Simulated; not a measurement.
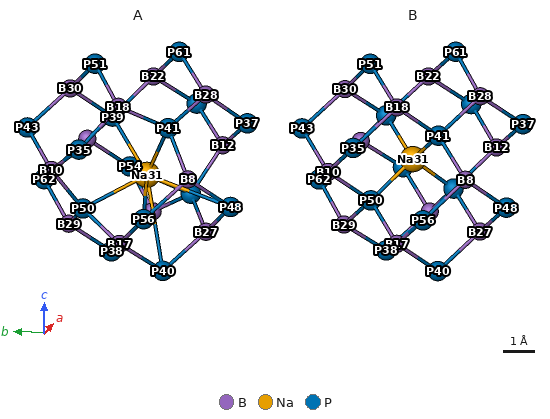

Two geometries of a defect cell of composition B$_{30}$NaP$_{32}$ (cell charge +1), drawn at one scale. One is the start of a relaxation, the other its converged end. The picture is a ball-and-stick view of the atoms within 4.2 Å of the atom that moves most (axes of the cell of the calculation (origin shifted)), seen from a free direction.

The calculation used DFT, PBEsol, PAW, plane waves. Settings: plane-wave cutoff 420 eV; k-point mesh 1 × 1 × 1; mesh shifted by (0.25, 0.25, 0.25); no spin polarisation; atoms relaxed in a fixed cell; force threshold 0.03 eV/Å; at most 80 steps.

Q: Which of the two is the end point?

A: Structure A is the relaxed one. Over 7 geometry steps the energy falls by 6.969 eV per cell of the calculation. The largest force component goes from 5.8 to 0.024 eV/Å. The largest move is that of the Na atom, 0.66 Å along [−1 −1 −1]. Largest moves by element: Na 0.66 Å, P 0.59 Å, B 0.14 Å. The cell stays as it was. Among the contacts that change: Na–P 1.993 → 2.599 Å, Na–P 3.750 → 3.148 Å, Na–P 1.952 → 2.368 Å, Na–P 3.784 → 3.371 Å. Bond angles that change, for instance: B–P–Na 110.4° → 76.6°, B–P–Na 109.7° → 79.4°, P–Na–P 111.2° → 92.6°.

Limits of the set-up: the cell is charged, on a uniform background, and energies carry no finite-size correction.

The PBEsol relaxation behind this (63 atoms in its input) took 33 s of wall time on 7 threads of Arm Neoverse V2. Launch command: `dft run in.yaml --threads 7 --pin off --max-ram 13300MiB --runs-dir r --events-out ev --progress --plain`. The host was shared, and the program was a development build.
